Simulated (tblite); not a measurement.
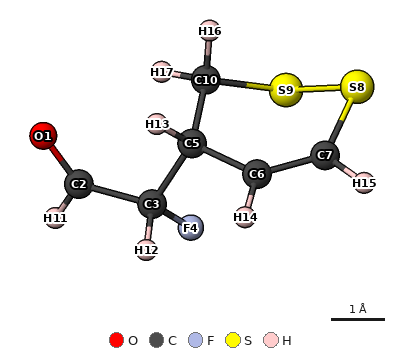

C6H7FOS2, before the relaxation. A ball-and-stick model, seen at a tilt.

Computed with GFN2-xTB geometry optimisation, gas phase in tblite.

```xyz
17

O     2.7101    0.4413    1.2441
C     2.5121    0.0606    0.0848
C     1.2246    0.2016   -0.6589
F     1.0328   -0.8464   -1.5092
C    -0.0101    0.3731    0.2722
C    -1.2020    0.8861   -0.5489
C    -2.4221    0.3576   -0.6813
S    -2.9998   -1.0521    0.1315
S    -1.2563   -2.1246    0.2538
C    -0.2601   -0.8899    1.1254
H     3.3444   -0.3728   -0.4948
H     1.3369    1.0836   -1.3004
H     0.2282    1.1824    0.9821
H    -1.0064    1.8095   -1.0977
H    -3.1520    0.8782   -1.2997
H    -0.7713   -0.6153    2.0639
H     0.6841   -1.3608    1.4232
```

Where does the relaxation end?

Answer. Over 92 geometry steps the energy falls by 20.1 kJ/mol. The largest move after the best rigid fit is that of H11, 0.79 Å. By element the largest moves are H 0.79 Å, S 0.50 Å, O 0.32 Å, F 0.29 Å, C 0.19 Å. Some distances before and after: O1–C2 1.236 → 1.197 Å, C5–C6 1.536 → 1.502 Å, C7–S8 1.727 → 1.751 Å, C2–C3 1.494 → 1.512 Å. Bond angles that change, for instance: S8–C7–H15 115.7° → 110.7°, O1–C2–H11 119.5° → 122.8°, H16–C10–H17 106.0° → 109.2°. Among other motions, torsion angles change about C2–C3 by about 30°.

History of the run:

```json
{"step": "0", "E − E(0), kJ/mol": "0.00"}
{"step": "1", "E − E(0), kJ/mol": "-2.60"}
{"step": "2", "E − E(0), kJ/mol": "-10.75"}
{"step": "3", "E − E(0), kJ/mol": "-11.44"}
{"step": "4", "E − E(0), kJ/mol": "-12.85"}
{"step": "5", "E − E(0), kJ/mol": "-13.53"}
{"step": "6", "E − E(0), kJ/mol": "-14.23"}
{"step": "7", "E − E(0), kJ/mol": "-14.45"}
{"step": "8", "E − E(0), kJ/mol": "-14.56"}
{"step": "9", "E − E(0), kJ/mol": "-14.69"}
{"step": "10", "E − E(0), kJ/mol": "-14.82"}
{"step": "14", "E − E(0), kJ/mol": "-15.69"}
{"step": "19", "E − E(0), kJ/mol": "-17.01"}
{"step": "23", "E − E(0), kJ/mol": "-17.86"}
{"step": "27", "E − E(0), kJ/mol": "-18.21"}
{"step": "32", "E − E(0), kJ/mol": "-18.72"}
{"step": "36", "E − E(0), kJ/mol": "-19.13"}
{"step": "40", "E − E(0), kJ/mol": "-19.26"}
{"step": "45", "E − E(0), kJ/mol": "-19.36"}
{"step": "49", "E − E(0), kJ/mol": "-19.40"}
{"step": "53", "E − E(0), kJ/mol": "-19.46"}
{"step": "57", "E − E(0), kJ/mol": "-19.54"}
{"step": "62", "E − E(0), kJ/mol": "-19.62"}
{"step": "66", "E − E(0), kJ/mol": "-19.69"}
{"step": "70", "E − E(0), kJ/mol": "-19.76"}
{"step": "75", "E − E(0), kJ/mol": "-19.86"}
{"step": "79", "E − E(0), kJ/mol": "-19.93"}
{"step": "83", "E − E(0), kJ/mol": "-20.05"}
{"step": "88", "E − E(0), kJ/mol": "-20.11"}
{"step": "92", "E − E(0), kJ/mol": "-20.12"}
```

The structure at the end:

```xyz
17

O     2.9067    0.4642    0.9943
C     2.4490   -0.1217    0.0563
C     1.1875    0.2901   -0.6679
F     0.9071   -0.6292   -1.6468
C    -0.0034    0.4801    0.3035
C    -1.2094    0.9408   -0.4642
C    -2.3278    0.2665   -0.7079
S    -2.7570   -1.3478   -0.1835
S    -0.9177   -2.1540    0.2279
C    -0.2567   -0.7437    1.1802
H     2.9141   -1.0291   -0.3683
H     1.3727    1.2417   -1.1888
H     0.3086    1.2934    0.9726
H    -1.1234    1.9389   -0.8723
H    -3.1438    0.7213   -1.2461
H    -0.9784   -0.5032    1.9615
H     0.6651   -1.0964    1.6395
```

After the run, drawn alike:

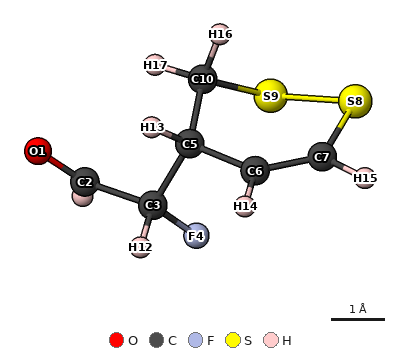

Time and hardware: the GFN2-xTB geometry optimisation behind this (17 atoms in its input) took 2.3 s of wall time on one thread of Intel Xeon at 2.5 GHz, with a peak memory of 0.18 GiB. The host was shared with other jobs, which can slow a run.
